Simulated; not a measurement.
# Where Mg sits on Ag(111)

Mg atoms on one face of an Ag(111) slab of four planes, one for every nine atoms of the outermost plane. The atoms were relaxed with PBE. Deeper planes are drawn paler.

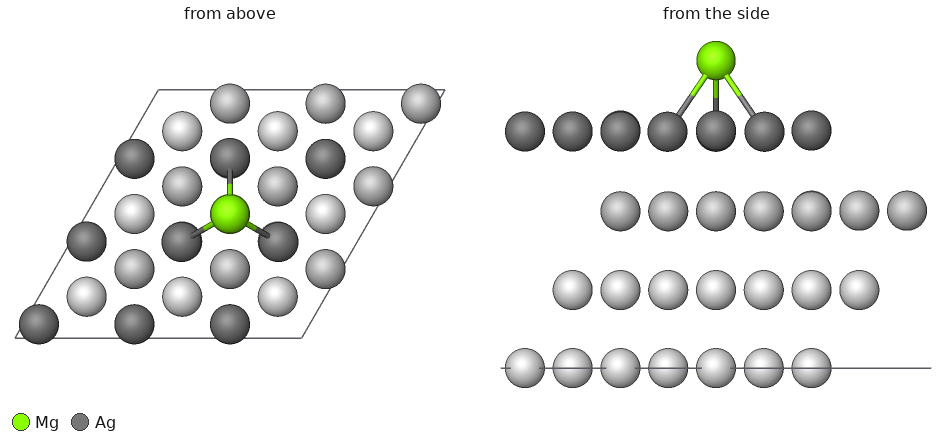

Each Mg sits in a hollow between three atoms, 2.14 Å above the outermost plane of Ag, with Mg–Ag distances of 2.74 Å. No atom of the second plane lies below it, which makes it the fcc hollow. Whether another site would be lower in energy isn't told by this run.

Measured cost: 9.2 min on 4 threads of Intel Xeon Platinum 8259CL at 2.50GHz (Skylake/Cascade Lake), shared host (relaxation of atoms, PBE, MgAg36, 37 atoms, k-mesh 4×4×1, cutoff 420 eV).
